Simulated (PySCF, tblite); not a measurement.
**C2H11AsBN: geometry, infrared bands and NMR shifts**

Wanted: the infrared bands and NMR shifts of C2H11AsBN (`[H][As@OH4+](C)(C)[BH2-]N`), by calculation.

The runs use tblite 0.8.0 and PySCF 2.14.0, with density-fitted response routines of our own; the level of theory stands in each step. All values are computed, except where a source is named. Atoms count from 0, in the outputs and in this text.

## (1) The starting structure

16 atoms, charge 0, multiplicity 1; geometry from: force field or distance geometry start.

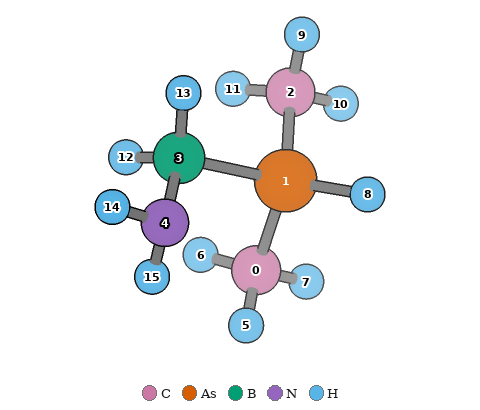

The starting geometry (carbon pink, arsenic orange, boron teal, nitrogen purple, hydrogen blue), atoms numbered; sticks join atoms by distance.

## (2) Relaxing the molecule with GFN2-xTB

The job: settings as JSON, then the geometry in Å.

```
{"job": {"kind": "relax", "xc": "GFN2-xTB", "basis": "xTB"}, "charge": 0, "multiplicity": 1}
C     -0.755500     1.654500     0.362500
As    -0.548400    -0.233900     0.837100
C     -1.714600    -1.058600    -0.497100
B      1.320400    -0.663500     0.103200
N      2.387500    -0.076000     1.043100
H     -0.090700     2.276800     0.981700
H     -0.516900     1.804100    -0.712600
H     -1.808200     1.969100     0.549400
H     -0.974600    -0.557600     2.315500
H     -1.654700    -2.160900    -0.428800
H     -2.774100    -0.743900    -0.313200
H     -1.420900    -0.728800    -1.513000
H      1.425400    -0.216000    -0.976100
H      1.456000    -1.855400     0.058600
H      3.316400    -0.366800     0.671100
H      2.345300     0.965800     0.943400
```

The run is started by

```console
> OMP_NUM_THREADS=1 python probes_run.py task.json out
```

This one command runs all jobs of the session in turn.

The log of the run:

```text
step      E/eV     max force
  0    -445.28803    1.611
  1    -445.46658    1.133
  2    -445.60405    0.986
  3    -445.68767    0.826
  4    -445.77292    0.746
  5    -445.81210    0.518
  6    -445.83832    0.402
  7    -445.85985    0.450
  8    -445.88737    0.573
  9    -445.91459    0.554
 10    -445.93754    0.455
 11    -445.95890    0.473
 12    -445.98855    0.671
 13    -446.03673    0.993
 14    -446.09573    1.152
 15    -446.15808    1.182
 16    -446.11523    2.209
 17    -446.26668    1.009
 18    -446.30800    0.467
 19    -446.39360    0.887
 20    -446.44174    0.958
 21    -446.51564    0.412
 22    -446.54149    0.441
 23    -446.56276    0.773
 24    -446.58270    0.445
 25    -446.60385    0.325
 26    -446.62545    0.318
 27    -446.63423    0.304
 28    -446.64801    0.232
 29    -446.65767    0.214
 30    -446.66415    0.172
 31    -446.66757    0.159
 32    -446.67043    0.168
 33    -446.67349    0.162
 34    -446.67714    0.260
 35    -446.68195    0.338
 36    -446.68816    0.322
 37    -446.69398    0.191
 38    -446.69724    0.139
 39    -446.69886    0.109
 40    -446.70016    0.106
 41    -446.70126    0.086
 42    -446.70223    0.070
 43    -446.70294    0.071
 44    -446.70344    0.054
 45    -446.70391    0.061
 46    -446.70460    0.069
 47    -446.70573    0.097
 48    -446.70745    0.127
 49    -446.70964    0.125
 50    -446.71205    0.129
 51    -446.71497    0.165
 52    -446.71873    0.169
 53    -446.72279    0.128
 54    -446.72560    0.145
 55    -446.72723    0.138
 56    -446.72928    0.154
 57    -446.73066    0.126
 58    -446.73265    0.100
 59    -446.73453    0.076
 60    -446.73576    0.063
 61    -446.73601    0.057
 62    -446.73631    0.055
 63    -446.73648    0.039
 64    -446.73679    0.053
 65    -446.73730    0.082
 66    -446.73774    0.064
 67    -446.73838    0.050
 68    -446.73889    0.049
 69    -446.73938    0.057
 70    -446.73991    0.065
 71    -446.74066    0.060
 72    -446.74161    0.058
 73    -446.74271    0.090
 74    -446.74398    0.113
 75    -446.74572    0.120
 76    -446.74813    0.100
 77    -446.75072    0.091
 78    -446.75218    0.130
 79    -446.75284    0.148
 80    -446.75513    0.076
 81    -446.75625    0.071
 82    -446.75972    0.104
 83    -446.76124    0.103
 84    -446.76337    0.115
 85    -446.76610    0.097
 86    -446.76928    0.116
 87    -446.77160    0.156
 88    -446.77319    0.074
 89    -446.77353    0.123
 90    -446.77468    0.085
 91    -446.77552    0.076
 92    -446.77829    0.086
 93    -446.78174    0.251
 94    -446.78432    0.173
 95    -446.78615    0.118
 96    -446.78745    0.071
 97    -446.78835    0.060
 98    -446.78915    0.058
 99    -446.78983    0.060
100    -446.79038    0.057
101    -446.79083    0.064
102    -446.79130    0.063
103    -446.79187    0.078
104    -446.79259    0.059
105    -446.79338    0.058
106    -446.79400    0.051
107    -446.79443    0.043
108    -446.79475    0.057
109    -446.79499    0.053
110    -446.79525    0.049
111    -446.79553    0.031
112    -446.79579    0.030
113    -446.79600    0.035
114    -446.79620    0.038
115    -446.79643    0.041
116    -446.79671    0.032
117    -446.79696    0.042
118    -446.79715    0.044
119    -446.79733    0.043
120    -446.79759    0.045
121    -446.79795    0.041
122    -446.79840    0.047
123    -446.79885    0.049
124    -446.79930    0.051
125    -446.79975    0.056
126    -446.80035    0.077
127    -446.80133    0.083
128    -446.80291    0.095
129    -446.80490    0.121
130    -446.80715    0.121
131    -446.80943    0.089
132    -446.81017    0.267
133    -446.81216    0.128
134    -446.81353    0.086
135    -446.81556    0.144
136    -446.81661    0.054
137    -446.81758    0.076
138    -446.81818    0.049
139    -446.81842    0.055
140    -446.81865    0.045
141    -446.81879    0.039
142    -446.81887    0.030
143    -446.81893    0.020
144    -446.81901    0.020
145    -446.81917    0.031
146    -446.81931    0.036
147    -446.81953    0.037
148    -446.81985    0.045
149    -446.82038    0.055
150    -446.82128    0.070
151    -446.82257    0.079
152    -446.82396    0.086
153    -446.82451    0.179
154    -446.82566    0.070
155    -446.82581    0.095
156    -446.82637    0.037
157    -446.82668    0.048
158    -446.82693    0.037
159    -446.82727    0.022
160    -446.82742    0.020
161    -446.82756    0.021
162    -446.82761    0.023
163    -446.82766    0.015
164    -446.82770    0.015
165    -446.82773    0.012
166    -446.82776    0.014
167    -446.82779    0.015
168    -446.82782    0.015
169    -446.82786    0.020
170    -446.82791    0.024
171    -446.82798    0.028
172    -446.82808    0.030
173    -446.82823    0.034
174    -446.82851    0.049
175    -446.82896    0.074
176    -446.82959    0.088
177    -446.83031    0.071
178    -446.83086    0.054
179    -446.83120    0.063
180    -446.83153    0.052
181    -446.83184    0.051
182    -446.83239    0.043
183    -446.83266    0.050
184    -446.83299    0.050
185    -446.83319    0.048
186    -446.83333    0.056
187    -446.83344    0.024
188    -446.83352    0.017
189    -446.83358    0.021
190    -446.83361    0.017
191    -446.83364    0.012
192    -446.83367    0.010
193    -446.83370    0.013
194    -446.83373    0.013
195    -446.83376    0.015
196    -446.83379    0.016
197    -446.83382    0.017
198    -446.83386    0.019
199    -446.83393    0.022
200    -446.83403    0.032
201    -446.83418    0.042
202    -446.83441    0.038
203    -446.83481    0.052
204    -446.83527    0.055
205    -446.83583    0.062
206    -446.83491    0.210
207    -446.83679    0.043
208    -446.83717    0.038
209    -446.83640    0.165
210    -446.83766    0.031
211    -446.83781    0.031
212    -446.83791    0.035
213    -446.83798    0.022
214    -446.83801    0.020
215    -446.83804    0.006
```

Step by step: (not every step is listed)

```
step  energy from step 0 (eV)  largest force (eV/Å)
   0                   0.0000                1.6111
   1                  -0.1786                1.1327
   2                  -0.3160                0.9855
   3                  -0.3996                0.8258
   4                  -0.4849                0.7464
   5                  -0.5241                0.5179
   6                  -0.5503                0.4018
   7                  -0.5718                0.4501
   8                  -0.5993                0.5730
  28                  -1.3600                0.2320
  48                  -1.4194                0.1266
  68                  -1.4509                0.0491
  88                  -1.4852                0.0745
 108                  -1.5067                0.0570
 128                  -1.5149                0.0945
 148                  -1.5318                0.0455
 168                  -1.5398                0.0149
 188                  -1.5455                0.0165
 208                  -1.5491                0.0377
 210                  -1.5496                0.0312
 211                  -1.5498                0.0310
 212                  -1.5499                0.0355
 213                  -1.5500                0.0220
 214                  -1.5500                0.0195
 215                  -1.5500                0.0059
```

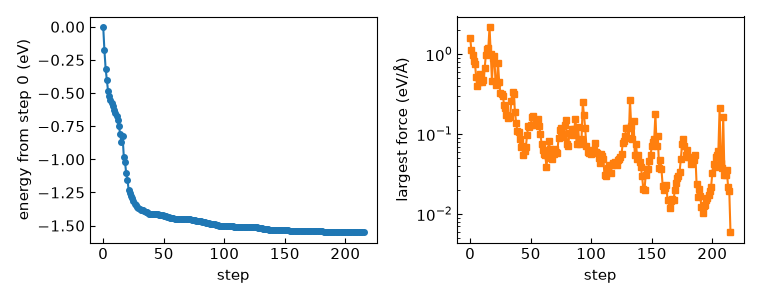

Energy and force, step by step.

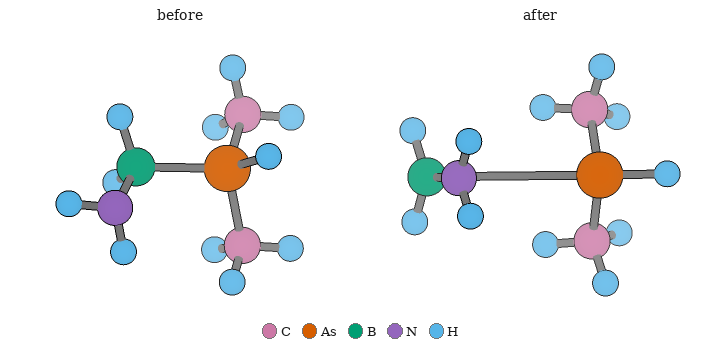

The geometry before (left) and after (right).

Close pairs (by a distance rule), those that changed most:

```
  bond  before (Å)  after (Å)  change (Å)
As1–B3       2.053      3.979      +1.926
 B3–N4       1.539      1.379      -0.160
As1–H8       1.572      1.512      -0.060
N4–H15       1.047      1.008      -0.039
N4–H14       1.042      1.008      -0.034
C2–H10       1.120      1.088      -0.032
B3–H13       1.200      1.172      -0.028
 C0–H7       1.114      1.089      -0.026
```

The final coordinates are the input of the step that follows.

## (3) Harmonic vibrations with GFN2-xTB

The job: settings as JSON, then the geometry in Å.

```
{"job": {"kind": "ir", "xc": "GFN2-xTB", "basis": "xTB"}, "charge": 0, "multiplicity": 1}
C     -0.862451     1.699753     0.444048
As    -0.889168     0.065819     1.542433
C     -1.526656    -1.150171     0.131825
B      2.245521    -0.434461    -0.857040
N      2.052803    -0.494614     0.507075
H     -0.734985     2.584214     1.067132
H     -0.025093     1.645536    -0.250664
H     -1.783474     1.803883    -0.126687
H     -2.268777     0.326591     2.104240
H     -1.833166    -2.106709     0.553474
H     -2.369062    -0.719746    -0.406584
H     -0.715660    -1.329585    -0.573278
H      2.533600     0.590109    -1.348120
H      2.108082    -1.407935    -1.495170
H      1.855352    -1.348986     1.004448
H      2.205537     0.285245     1.127648
```

The log of the run:

```text
mode    cm-1     km/mol
  1      37.9      7.25
  2      59.6      1.23
  3      62.3      9.00
  4      85.5      0.29
  5     117.7      0.71
  6     130.7      0.17
  7     159.8      0.01
  8     165.4      0.05
  9     227.6      0.49
 10     575.0     41.70
 11     578.7     75.18
 12     631.5    355.96
 13     659.6      0.99
 14     687.4      6.76
 15     742.5      1.68
 16     771.5      4.88
 17     775.0      1.31
 18     857.9     54.45
 19     873.8    126.63
 20     893.7     41.31
 21     897.7     86.60
 22    1037.1     66.68
 23    1139.0     11.36
 24    1307.3      0.45
 25    1317.4      5.41
 26    1350.6     87.21
 27    1457.5      0.19
 28    1464.8      2.77
 29    1466.2      0.65
 30    1470.5      0.67
 31    1531.4     80.73
 32    1867.0    855.24
 33    2607.8    124.83
 34    2634.6    189.26
 35    2985.4     34.37
 36    2988.6      4.09
 37    2990.8     23.54
 38    2991.8     30.35
 39    2993.3     54.57
 40    2993.5     49.59
 41    3446.4      3.30
 42    3482.4      0.42
```

The strongest bands and the atoms that carry them (share of the mass-weighted mode):

```
cm⁻¹  km/mol                                 atoms
 632   356.0           H14 39 %, H15 39 %, N4 18 %
 874   126.6           H13 35 %, H12 35 %, B3 23 %
 898    86.6            H8 32 %, H11 16 %, H6 12 %
1351    87.2  B3 51 %, N4 16 %, H14 11 %, H15 11 %
1531    80.7           H14 37 %, H15 37 %, N4 20 %
1867   855.2                               H8 99 %
2608   124.8                    H12 49 %, H13 47 %
2635   189.3           H13 45 %, H12 43 %, B3 11 %
```

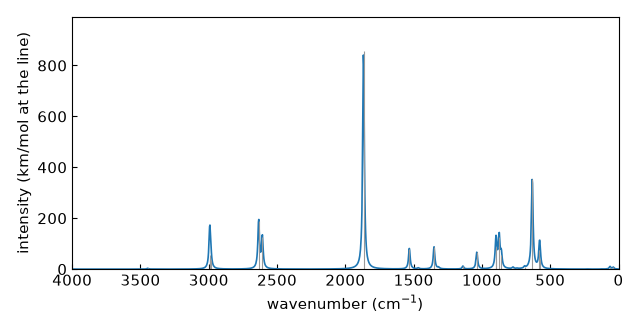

The infrared spectrum from these modes, unscaled. Lines are broadened to a width of 14 cm⁻¹ (Lorentzian).

The optimised geometry no longer has the bonds of the starting formula, so what follows describes that rearranged structure.

## (4) NMR shieldings: PBE0/pcSseg-1

The job, as its differences from that of step 3:

```diff
@@ -1,2 +1,2 @@
-{"job": {"kind": "ir", "xc": "GFN2-xTB", "basis": "xTB"}, "charge": 0, "multiplicity": 1}
+{"job": {"kind": "nmr", "xc": "PBE0", "basis": "pcSseg-1"}, "charge": 0, "multiplicity": 1}
 C     -0.862451     1.699753     0.444048
```

Method: GIAO PBE0/pcSseg-1 NMR shielding, non-relativistic, gas phase.

The log of the run:

```text
coarse grid: 55184 points
cycle   1  E = -2397.5286515626  dE = -8.342e-01  |g| = 8.071e-01  |ddm| = 3.361e+00
cycle   2  E = -2397.5101124271  dE =  1.854e-02  |g| = 7.287e-01  |ddm| = 8.224e-01
cycle   3  E = -2397.5904747233  dE = -8.036e-02  |g| = 1.401e-01  |ddm| = 5.589e-01
cycle   4  E = -2397.5949205659  dE = -4.446e-03  |g| = 3.618e-02  |ddm| = 1.345e-01
cycle   5  E = -2397.5951750076  dE = -2.544e-04  |g| = 9.128e-03  |ddm| = 2.418e-02
cycle   6  E = -2397.5951945351  dE = -1.953e-05  |g| = 1.634e-03  |ddm| = 9.304e-03
cycle   7  E = -2397.5951951702  dE = -6.351e-07  |g| = 4.256e-04  |ddm| = 1.633e-03
final grid: 116784 points
cycle   8  E = -2397.5952391152  dE = -8.574e-08  |g| = 4.903e-04  |ddm| = 2.169e-03
cycle   9  E = -2397.5952391044  dE =  1.081e-08  |g| = 5.923e-04  |ddm| = 9.800e-04
cycle  10  E = -2397.5952391612  dE = -5.684e-08  |g| = 5.747e-05  |ddm| = 4.646e-04
cycle  11  E = -2397.5952391621  dE = -8.340e-10  |g| = 1.520e-05  |ddm| = 6.123e-05
converged SCF energy = -2397.5952391621

GIAO shielding tensors (ppm)
atom      isotropic    diamagn.    paramagn.     s11        s22        s33       span
  0 C      180.256     250.505     -70.250    165.360    182.184    193.224     27.864
  1 As    1590.613    2876.155   -1285.542   1484.507   1613.603   1673.728    189.221
  2 C      180.316     250.552     -70.236    165.426    182.320    193.200     27.774
  3 B       63.820     196.939    -133.119     26.298     37.084    128.078    101.780
  4 N      128.882     319.342    -190.460     10.558    155.766    220.322    209.764
  5 H       30.904      30.203       0.701     25.653     27.102     39.956     14.303
  6 H       30.695      33.255      -2.560     25.021     29.530     37.533     12.512
  7 H       30.561      31.294      -0.733     24.938     28.062     38.683     13.745
  8 H       28.230      30.615      -2.385     21.481     23.573     39.635     18.155
  9 H       30.906      30.261       0.645     25.649     27.095     39.973     14.324
 10 H       30.577      31.344      -0.767     24.962     28.077     38.692     13.730
 11 H       30.694      33.283      -2.589     24.983     29.537     37.562     12.579
 12 H       26.896      30.937      -4.041     24.304     26.710     29.674      5.370
 13 H       26.894      30.902      -4.008     24.300     26.733     29.648      5.348
 14 H       26.917      31.781      -4.864     23.126     26.897     30.727      7.601
 15 H       26.940      31.843      -4.903     23.172     26.973     30.675      7.504
```

Run time: 37 s. Hardware: 1 thread of Arm Neoverse N1, shared host; peak memory 0.69 GiB.

The references, computed at this level on geometries of the same kind, shield at (ppm): ¹H TMS 31.72, ¹³C TMS 186.9, ¹⁵N NH3 267.7, ¹¹B BF3·OEt2 100.1, ⁷⁵As AsH3 1989. Their shielding less the atom's gives the shift. The references are single molecules in the gas phase, so shifts against H2O, NH3, PH3, H3PO4 or CFCl3 are not on the usual liquid scales and can be off by tens of ppm. Shifts against hydride references such as AlH4− lie on their own scale. Each atom is listed at this fixed geometry, with no averaging over motion; a spectrum would average atoms that exchange fast.

```
atoms  σ (ppm)  δ (ppm)
   C0    180.3      6.7
   C2    180.3      6.6
  H13    26.89     4.82
  H12    26.90     4.82
  H14    26.92     4.80
  H15    26.94     4.78
   H8    28.23     3.49
   H7    30.56     1.16
  H10    30.58     1.14
  H11    30.69     1.02
   H6    30.69     1.02
   H5    30.90     0.81
   H9    30.91     0.81
  As1     1591      398
   B3     63.8     36.2
   N4    128.9    138.8
```

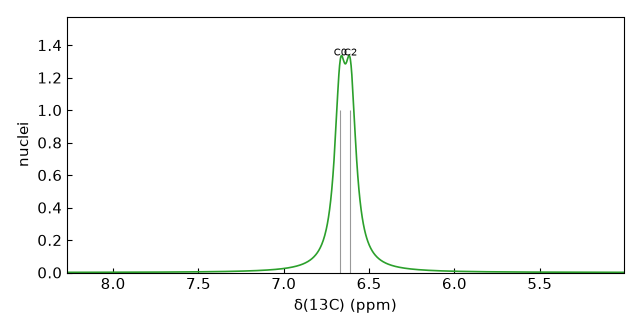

¹³C lines at the computed shifts, without couplings. Lines are broadened to a width of 0.08 ppm (Lorentzian).

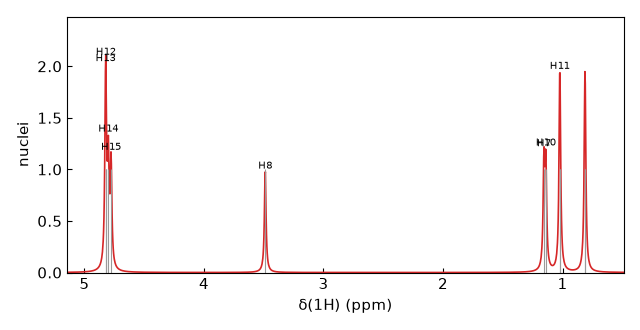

¹H lines at the computed shifts, without couplings. Lines are broadened to a width of 0.02 ppm (Lorentzian).

Charges from the same density, by scheme (e):

```
atoms  Mulliken    IAO  Hirshfeld  ESP fit
   C0     -0.42  -0.61      -0.18    -0.13
  As1     -0.04   0.36       0.17    -0.21
   C2     -0.42  -0.61      -0.18    -0.08
   B3      0.09  -0.03       0.10     0.35
   N4     -0.44  -0.50      -0.21    -0.75
```

IAO charges:

C0 -0.61; As1 0.36; C2 -0.61; B3 -0.03; N4 -0.50; H5 0.15; H6 0.15; H7 0.15; H8 -0.06; H9 0.15; H10 0.15; H11 0.15; H12 0.00; H13 0.00; H14 0.27; H15 0.27

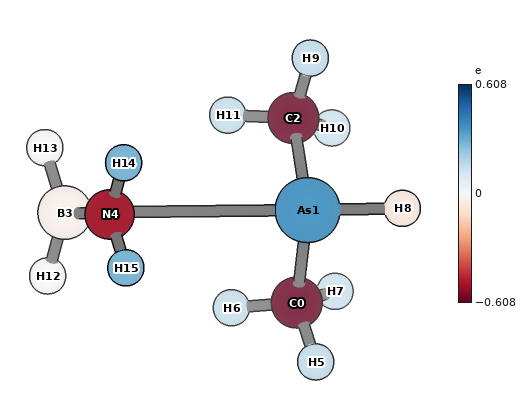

IAO charges, as colours on the atoms.

Mayer bond orders: C0–As1 1.03, As1–C2 1.03, As1–B3 0.00, B3–N4 1.41.

## (5) What came out

| quantity | value |
| --- | --- |
| strongest single infrared mode (GFN2-xTB) | 1867 cm⁻¹, 855 km/mol |
| zero-point energy (GFN2-xTB) | 79.4 kcal/mol |
| ¹³C shifts against TMS (PBE0/pcSseg-1) | 6.7, 6.6 ppm |
| ¹H shifts against TMS (PBE0/pcSseg-1) | 4.82, 4.82, 4.80, 4.78, 3.49, 1.16, 1.14, 1.02, 1.02, 0.81, 0.81 ppm |
| ⁷⁵As shifts against AsH3 (PBE0/pcSseg-1) | 398 ppm |
| ¹¹B shifts against BF3·OEt2 (PBE0/pcSseg-1) | 36.2 ppm |
| ¹⁵N shifts against NH3 (PBE0/pcSseg-1) | 138.8 ppm |

The optimisation took 215 steps and gained 1.550 eV; among the close pairs (by a distance rule), As1–B3 changed most, from 2.053 to 3.979 Å. All 42 modes are real, so the xTB geometry is a minimum. The strongest single mode, at 1867 cm⁻¹, moves mainly H8. GFN2-xTB is a fitted tight-binding method: band positions and strengths are rough. Its intensities can rank the bands wrongly. The structure rearranged or came apart on optimisation; the results belong to the end geometry, not to the formula as drawn. Shifts at one fixed geometry are not the observed spectrum, which averages over the motion. At PBE0/pcSseg-1: The largest span, 210 ppm, is at N4, where the paramagnetic term is -190 ppm. Spin-orbit coupling is left out, which matters for shieldings and couplings at and beside the heavy atoms.
